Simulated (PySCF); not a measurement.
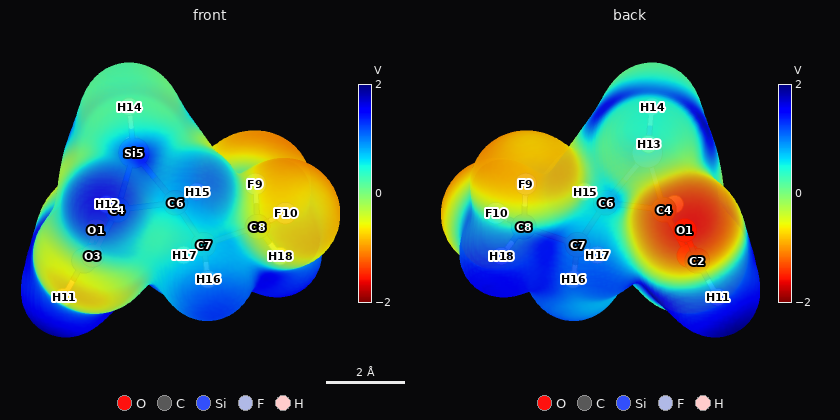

The picture shows: C$_{5}$H$_{8}$F$_{2}$O$_{2}$Si. The electrostatic potential painted on the density surface at 0.004 e/bohr³, seen from the front and from behind; red is negative and blue positive.

Geometry: GFN2-xTB.

Method: PySCF 2.14.0, PBE0/pcSseg-1, SCF density, gas phase, non-relativistic.

```xyz
18

O     2.0662   -0.9374   -0.7735
C     2.2141    0.1925   -1.1679
O     1.7641    1.2650   -0.5855
C     1.0757    1.0893    0.6402
Si    0.8837   -0.5879    1.5568
C    -0.3515    0.4978    0.6188
C    -0.9524    0.0942   -0.7093
C    -2.2469   -0.6741   -0.4950
F    -2.0373   -1.7922    0.2428
F    -3.1506    0.0651    0.1969
H     2.7585    0.4492   -2.0897
H     1.1647    2.0308    1.1722
H     1.1761   -1.9608    1.2397
H     0.8723   -0.2641    2.9814
H    -1.0502    1.1058    1.1862
H    -1.1847    0.9734   -1.3196
H    -0.2812   -0.5560   -1.2704
H    -2.7295   -0.9841   -1.4358
```

Question: Which sites attract a positive test charge, and which a negative one?

Answer: A positive charge is drawn to the negative regions and a negative charge to the positive ones. The most negative region (about −1.5 V) lies over O1, the most positive (about +1.9 V) over C2 and H11. O1 is a likely acceptor of a hydrogen bond.

Question: What dipole moment does the calculation give?

Answer: Its dipole moment is 2.60 D.

Cost: the PBE0/pcSseg-1 NMR shielding run behind this (18 atoms in its input) took 84 s on one thread of Arm Neoverse V1, with a peak memory of 0.95 GiB. The host was shared with other jobs, which can slow a run.
